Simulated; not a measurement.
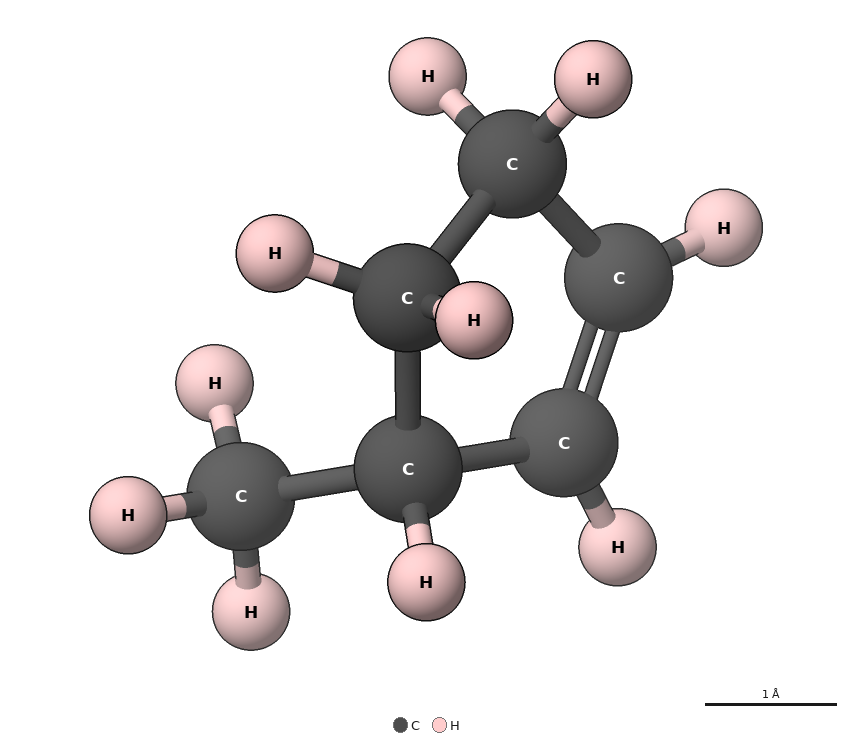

The picture shows the input geometry.

The calculation was set up as follows.

```yaml
crystal:
  periodic: [false, false, false]
  atoms:
    - {symbol: C, position_ang: [-0.589950, -0.472147, 1.705495]}
    - {symbol: C, position_ang: [0.394386, 0.227104, 0.771706]}
    - {symbol: C, position_ang: [1.121465, -0.761418, -0.099062]}
    - {symbol: C, position_ang: [0.704943, -0.725323, -1.359138]}
    - {symbol: C, position_ang: [-0.352925, 0.317702, -1.569386]}
    - {symbol: C, position_ang: [-0.290756, 1.135826, -0.269071]}
    - {symbol: H, position_ang: [-0.079034, -1.181110, 2.362214]}
    - {symbol: H, position_ang: [-1.335778, -1.029625, 1.131972]}
    - {symbol: H, position_ang: [-1.114396, 0.251221, 2.335468]}
    - {symbol: H, position_ang: [1.095203, 0.804078, 1.385462]}
    - {symbol: H, position_ang: [1.852058, -1.459532, 0.295128]}
    - {symbol: H, position_ang: [1.047010, -1.387678, -2.146386]}
    - {symbol: H, position_ang: [-0.173520, 0.932773, -2.455821]}
    - {symbol: H, position_ang: [-1.331961, -0.154784, -1.719001]}
    - {symbol: H, position_ang: [0.325336, 2.022964, -0.434427]}
    - {symbol: H, position_ang: [-1.272092, 1.479970, 0.064849]}
basis:
  gaussian: {orbitals: def2-SVP}
hamiltonian: {xc: {name: revPBE}}
md: {timestep: 0.5 fs, n_steps: 30, ensemble: nvt_langevin, temperature: 1500, initial_velocities: maxwell_boltzmann, friction: 0.01, seed: 964}
```

Command:

```sh
dft run in.yaml --threads 2 --pin off --events-out ev --progress --plain --max-ram 22528MiB --backend cpu
```

What the program printed (its end):

```
mean field -6376.37854166 eV, -234.3275893415 hartree, gradient 1.5e-5 eV, S^2 0.000000; 0 other end points of the search recorded, 0 dependent functions left out
the calculation of the forces begins
reference -6376.37858600 eV, -234.3275909710 hartree; 23, 23 occupied and 111, 111 virtual orbitals, 1528 factors
1528 factors; their error is unknown
mean field -6376.37854166 eV, -234.3275893415 hartree, gradient 1.5e-5 eV, S^2 0.000000; 1 other end points of the search recorded, 0 dependent functions left out
the calculation of the forces begins
reference -6376.37858600 eV, -234.3275909710 hartree; 23, 23 occupied and 111, 111 virtual orbitals, 1528 factors
md step    30: t =    15.00 fs  T =   755.9 K  F+E_penalty+E_count = -6376.37854166 eV  E_kin = 1.563341 eV  (50 SCF iters)
Total energy: -6376.37858600 eV, -234.3275909710 hartree
Atom 0 at    -0.638554    -0.552854     1.792473 Å, force    -0.730670     0.040677     0.295936 eV/Å
Atom 1 at     0.425880     0.187334     0.866900 Å, force     1.083488     0.758177    -0.705453 eV/Å
Atom 2 at     1.129172    -0.742004    -0.196306 Å, force     2.874422     0.283938     3.005561 eV/Å
Atom 3 at     0.610078    -0.732068    -1.419016 Å, force     0.039041    -0.033304    -1.526003 eV/Å
Atom 4 at    -0.451001     0.308932    -1.652696 Å, force    -1.598384     1.684220     0.400726 eV/Å
Atom 5 at    -0.203655     1.186686    -0.280219 Å, force    -2.159991     1.079563     0.713720 eV/Å
Atom 6 at    -0.292492    -1.533846     2.267481 Å, force    -0.014269     0.454050    -1.148663 eV/Å
Atom 7 at    -1.621298    -0.727115     1.136491 Å, force     1.632653     0.197164     1.563118 eV/Å
Atom 8 at    -0.848777    -0.021171     2.811309 Å, force    -0.134000     0.052739    -1.752835 eV/Å
Atom 9 at     1.307900     0.725972     1.548380 Å, force    -2.152064    -1.027407    -1.518328 eV/Å
Atom 10 at     2.252220    -1.078614     0.070150 Å, force    -2.516900    -0.183785    -0.554807 eV/Å
Atom 11 at     1.082142    -1.296803    -2.230371 Å, force    -0.032694    -0.139342    -0.293371 eV/Å
Atom 12 at    -0.290582     1.002691    -2.699008 Å, force    -0.449172    -1.850053     2.659552 eV/Å
Atom 13 at    -1.583329    -0.081951    -1.597186 Å, force     1.971442     0.557247    -0.581920 eV/Å
Atom 14 at     0.532441     1.969151    -0.523440 Å, force     0.481583    -0.036135    -0.001809 eV/Å
Atom 15 at    -1.156257     1.885506     0.055636 Å, force     1.705516    -1.837750    -0.555426 eV/Å
Dipole moment:     0.054606     0.040706    -0.007258 e Å
```

The run converged.

Time and hardware: the run behind this (16 atoms in its input) took 67 s on 2 threads of AMD EPYC 7R13. The host was shared with other jobs. The program was a development build.
